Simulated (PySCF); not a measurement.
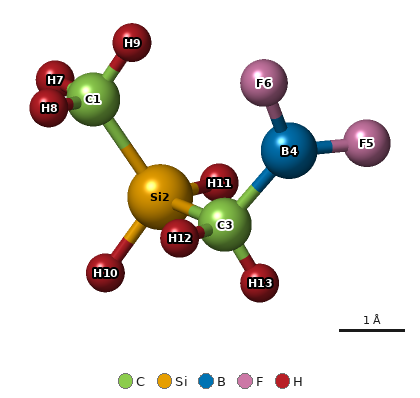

*The starting structure (ball-and-stick view, seen at a tilt; atoms are numbered from 1 in the order of the input).*

# C$_{2}$H$_{7}$BF$_{2}$Si: geometry relaxation

- system: C$_{2}$H$_{7}$BF$_{2}$Si
- method: PBE0-D3(BJ)/def2-SVP geometry optimisation, gas phase (PySCF 2.14.0)

**Log**
```
step   0  E = -593.84308076  max force = 0.023325
step   1  E = -593.84632973  max force = 0.008173
step   2  E = -593.84682770  max force = 0.001978
step   3  E = -593.84698421  max force = 0.001669
step   4  E = -593.84700873  max force = 0.001017
step   5  E = -593.84701753  max force = 0.001444
step   6  E = -593.84701445  max force = 0.001466
step   7  E = -593.84703193  max force = 0.001334
step   8  E = -593.84704004  max force = 0.000864
step   9  E = -593.84703524  max force = 0.000631
step  10  E = -593.84702919  max force = 0.000350
step  11  E = -593.84702692  max force = 0.000198
optimisation converged
```

**Trajectory as extended XYZ (Å, eV, eV/Å), 8 of the 12 frames kept, from step=0 to step=11**
```
13
Properties=species:S:1:pos:R:3:forces:R:3 step=0 energy=-16159.29331
C    -1.7506    0.4175   -0.1788   -0.0888   0.4644  -0.4855
Si   -0.5146   -0.9409   -0.4970    0.4342   0.5956   0.9789
C     1.1471   -0.4642    0.3182   -0.0781   1.1066  -0.1873
B     1.7502    0.8425   -0.3045   -1.1994   0.1727   0.4121
F     2.4921    0.8534   -1.3834    0.5572  -0.2030  -0.4432
F     1.3849    2.0565    0.1221    0.1721  -0.4040   0.1102
H    -2.7230    0.2088   -0.6302   -0.2821  -0.1610  -0.1197
H    -1.9183    0.6039    0.8752   -0.0378  -0.1419   0.6915
H    -1.4326    1.3931   -0.5800    0.1943  -0.0919  -0.1594
H    -0.9303   -2.1949    0.1534   -0.2249  -0.4072   0.0746
H    -0.3152   -1.1566   -1.9232    0.0863  -0.1271  -0.7193
H     0.9956   -0.3501    1.4007   -0.1971   0.0643   0.0535
H     1.8205   -1.2858    0.1722    0.6639  -0.8676  -0.2064
13
Properties=species:S:1:pos:R:3:forces:R:3 step=2 energy=-16159.39526
C    -1.7650    0.3641    0.0002   -0.0180   0.0522   0.0417
Si   -0.4690   -0.9612   -0.2843    0.0478   0.0110  -0.0887
C     1.2520   -0.3419    0.2416   -0.0813  -0.0356  -0.0038
B     1.6212    0.8791   -0.6319    0.0761  -0.0324  -0.0986
F     2.3245    0.7646   -1.7507   -0.0428  -0.0014   0.1017
F     1.1915    2.1002   -0.3464    0.0109   0.0258   0.0456
H    -2.7426    0.0602   -0.4038    0.0053  -0.0187  -0.0035
H    -1.8915    0.5701    1.0749    0.0119  -0.0064  -0.0114
H    -1.4710    1.3069   -0.4867    0.0000  -0.0111  -0.0121
H    -0.8098   -2.2102    0.4636    0.0197   0.0015   0.0276
H    -0.3983   -1.2992   -1.7421   -0.0231  -0.0134   0.0175
H     1.1967   -0.0772    1.3091   -0.0155   0.0190  -0.0036
H     1.9613   -1.1719    0.1041    0.0090   0.0094  -0.0123
13
Properties=species:S:1:pos:R:3:forces:R:3 step=3 energy=-16159.39952
C    -1.7739    0.3682   -0.0083   -0.0044  -0.0009  -0.0290
Si   -0.4792   -0.9573   -0.3012    0.0157  -0.0201   0.0526
C     1.2382   -0.3463    0.2318   -0.0353   0.0581  -0.0858
B     1.6453    0.8810   -0.6173    0.0099   0.0082   0.0764
F     2.3635    0.7711   -1.7226    0.0128  -0.0059  -0.0483
F     1.2499    2.1086   -0.3055    0.0034  -0.0427   0.0071
H    -2.7544    0.0474   -0.3931    0.0059   0.0216   0.0089
H    -1.8816    0.5842    1.0656    0.0060   0.0073   0.0080
H    -1.4927    1.3051   -0.5145   -0.0161  -0.0078  -0.0005
H    -0.8008   -2.1973    0.4720   -0.0209   0.0074  -0.0060
H    -0.4308   -1.3174   -1.7525    0.0077   0.0064  -0.0123
H     1.1751   -0.0837    1.2990   -0.0201  -0.0120   0.0203
H     1.9415   -1.1801    0.0945    0.0354  -0.0195   0.0087
13
Properties=species:S:1:pos:R:3:forces:R:3 step=5 energy=-16159.40043
C    -1.7670    0.4076   -0.0297    0.0233  -0.0109  -0.0029
Si   -0.5027   -0.9515   -0.3118   -0.0274   0.0091  -0.0123
C     1.2244   -0.3794    0.2228    0.0525  -0.0398   0.0508
B     1.6810    0.8529   -0.5888   -0.0743   0.0013  -0.0201
F     2.3929    0.7513   -1.7000    0.0194   0.0089   0.0067
F     1.3228    2.0799   -0.2380    0.0225   0.0085  -0.0204
H    -2.7604    0.1006   -0.3897   -0.0109  -0.0026   0.0055
H    -1.8505    0.6472    1.0417    0.0025   0.0129  -0.0029
H    -1.4810    1.3284   -0.5605    0.0108   0.0145  -0.0034
H    -0.8595   -2.1713    0.4776   -0.0100  -0.0001  -0.0079
H    -0.4651   -1.3273   -1.7599    0.0060   0.0037   0.0026
H     1.1482   -0.1291    1.2935    0.0153  -0.0174  -0.0038
H     1.9169   -1.2257    0.0907   -0.0297   0.0120   0.0081
13
Properties=species:S:1:pos:R:3:forces:R:3 step=6 energy=-16159.40035
C    -1.7565    0.4318   -0.0385    0.0139   0.0006   0.0076
Si   -0.5148   -0.9492   -0.3135   -0.0316   0.0174  -0.0399
C     1.2180   -0.3991    0.2242    0.0571  -0.0599   0.0754
B     1.6876    0.8327   -0.5806   -0.0367   0.0028  -0.0387
F     2.4006    0.7347   -1.6922    0.0021  -0.0153   0.0287
F     1.3427    2.0604   -0.2212    0.0000   0.0370  -0.0098
H    -2.7568    0.1392   -0.3913   -0.0098  -0.0078   0.0037
H    -1.8315    0.6812    1.0315    0.0032   0.0096  -0.0069
H    -1.4590    1.3446   -0.5768    0.0157   0.0102  -0.0040
H    -0.8965   -2.1604    0.4769   -0.0022  -0.0040  -0.0036
H    -0.4768   -1.3276   -1.7612    0.0006   0.0000   0.0081
H     1.1396   -0.1530    1.2961    0.0230  -0.0051  -0.0146
H     1.9034   -1.2517    0.0944   -0.0353   0.0142  -0.0058
13
Properties=species:S:1:pos:R:3:forces:R:3 step=8 energy=-16159.40104
C    -1.7466    0.4436   -0.0406   -0.0070   0.0077  -0.0072
Si   -0.5177   -0.9480   -0.3140   -0.0109   0.0048  -0.0046
C     1.2170   -0.4083    0.2325    0.0109  -0.0030   0.0444
B     1.6788    0.8228   -0.5794    0.0023  -0.0093  -0.0137
F     2.3889    0.7175   -1.6919    0.0040  -0.0068   0.0105
F     1.3336    2.0536   -0.2290   -0.0056   0.0009  -0.0015
H    -2.7490    0.1611   -0.3967    0.0014   0.0025   0.0036
H    -1.8227    0.6929    1.0293    0.0056   0.0070  -0.0026
H    -1.4368    1.3542   -0.5765    0.0045  -0.0003  -0.0014
H    -0.9118   -2.1593    0.4703   -0.0044  -0.0014  -0.0033
H    -0.4750   -1.3232   -1.7621    0.0020   0.0024   0.0010
H     1.1417   -0.1619    1.3040    0.0039   0.0014  -0.0027
H     1.8997   -1.2614    0.1020   -0.0067  -0.0058  -0.0226
13
Properties=species:S:1:pos:R:3:forces:R:3 step=9 energy=-16159.40091
C    -1.7376    0.4626   -0.0458   -0.0101   0.0079  -0.0055
Si   -0.5255   -0.9444   -0.3148   -0.0023   0.0031   0.0033
C     1.2133   -0.4224    0.2389   -0.0060   0.0029   0.0325
B     1.6798    0.8058   -0.5747    0.0180  -0.0123  -0.0116
F     2.3895    0.6946   -1.6868    0.0017  -0.0022   0.0110
F     1.3389    2.0389   -0.2279   -0.0060  -0.0022   0.0013
H    -2.7433    0.1925   -0.4023    0.0025   0.0032   0.0015
H    -1.8115    0.7150    1.0235    0.0056   0.0053  -0.0020
H    -1.4149    1.3682   -0.5824    0.0022  -0.0017  -0.0033
H    -0.9373   -2.1522    0.4658   -0.0039  -0.0002  -0.0020
H    -0.4797   -1.3184   -1.7629    0.0014   0.0020  -0.0008
H     1.1390   -0.1763    1.3103    0.0002   0.0019  -0.0011
H     1.8896   -1.2800    0.1070   -0.0031  -0.0078  -0.0233
13
Properties=species:S:1:pos:R:3:forces:R:3 step=11 energy=-16159.40069
C    -1.7290    0.4896   -0.0549   -0.0022   0.0027  -0.0021
Si   -0.5384   -0.9372   -0.3161    0.0001   0.0022   0.0053
C     1.2058   -0.4421    0.2462   -0.0074   0.0014   0.0068
B     1.6893    0.7807   -0.5655    0.0089  -0.0038   0.0023
F     2.4022    0.6620   -1.6745    0.0039  -0.0028   0.0054
F     1.3588    2.0174   -0.2204   -0.0029  -0.0015  -0.0003
H    -2.7382    0.2345   -0.4121    0.0006   0.0030   0.0002
H    -1.7999    0.7474    1.0132    0.0036   0.0052  -0.0018
H    -1.3900    1.3874   -0.5944    0.0005   0.0003  -0.0047
H    -0.9729   -2.1387    0.4617   -0.0054   0.0014  -0.0018
H    -0.4900   -1.3117   -1.7641    0.0020   0.0007  -0.0012
H     1.1325   -0.1966    1.3176    0.0021  -0.0041   0.0020
H     1.8698   -1.3090    0.1110   -0.0039  -0.0045  -0.0102
```

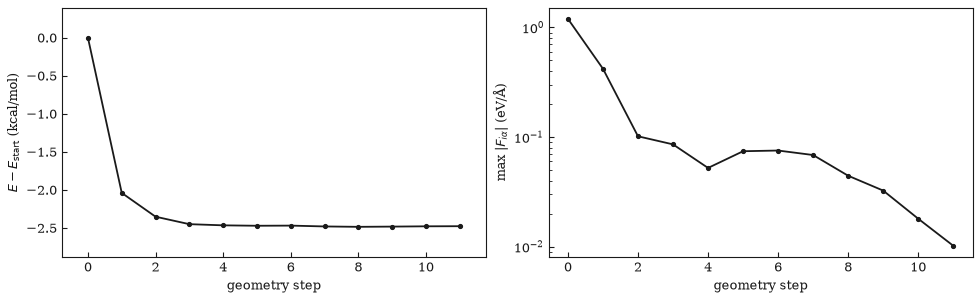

*Progress of the relaxation, step by step (steps are counted from 0).*

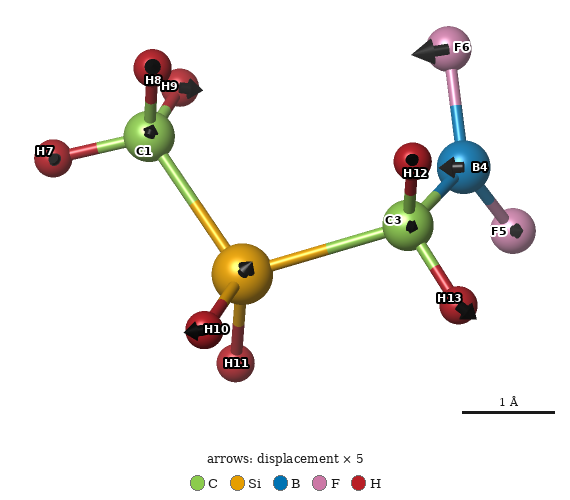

*The starting structure with the displacements as black arrows, magnified 5 times (ball-and-stick view, seen at a tilt). The two geometries are laid on each other by the best rigid fit.*

After 11 geometry steps the energy has fallen by 2.48 kcal/mol. Largest force component: 1.2 eV/Å at the start, 0.01 eV/Å at the end. The atom that moves furthest after the best rigid fit is F6 (0.085 Å). By element the largest moves are F 0.085 Å, B 0.056 Å, H 0.053 Å, Si 0.042 Å, C 0.030 Å. Among the contacts that change: Si2–H11 1.456 → 1.496 Å, C3–H13 1.072 → 1.100 Å, Si2–H10 1.473 → 1.496 Å, C3–B4 1.568 → 1.545 Å. Among the angles that change: H8–C1–H9 104.3° → 107.7°, C3–Si2–H10 105.6° → 108.8°, Si2–C1–H8 113.2° → 110.7°. (Atoms are counted from 1 in the order of the input.)

The run was set up as follows.

**The input**
```
{"job": {"xc": "PBE0", "basis": "def2-SVP", "d3": "d3bj", "grid": 1, "shake": 0.01, "kind": "geom"}, "charge": 0, "multiplicity": 1}
C     -1.750560     0.417510    -0.178790
Si    -0.514570    -0.940890    -0.497000
C      1.147100    -0.464230     0.318180
B      1.750160     0.842540    -0.304540
F      2.492060     0.853420    -1.383370
F      1.384920     2.056460     0.122130
H     -2.722960     0.208800    -0.630250
H     -1.918260     0.603910     0.875230
H     -1.432610     1.393120    -0.580040
H     -0.930290    -2.194940     0.153400
H     -0.315220    -1.156630    -1.923220
H      0.995560    -0.350130     1.400730
H      1.820510    -1.285810     0.172220
```

The first line tells a small driver script what to run in PySCF; the rest is the geometry in Å.

Launch command:
```bash
OMP_NUM_THREADS=1 python <driver script> task.json out
```

**Summary**

```json
{"quantity": "outcome", "value": "converged"}
{"quantity": "total energy", "value": "−593.847027 hartree"}
{"quantity": "dipole moment", "value": "1.61 D"}
{"quantity": "point group", "value": "C1"}
{"quantity": "hardware", "value": "1 CPU thread, shared host"}
{"quantity": "wall time", "value": "62 s"}
{"quantity": "peak memory", "value": "0.51 GiB"}
```

Hardware: one thread of Arm Neoverse V2. The machine was shared with other jobs.
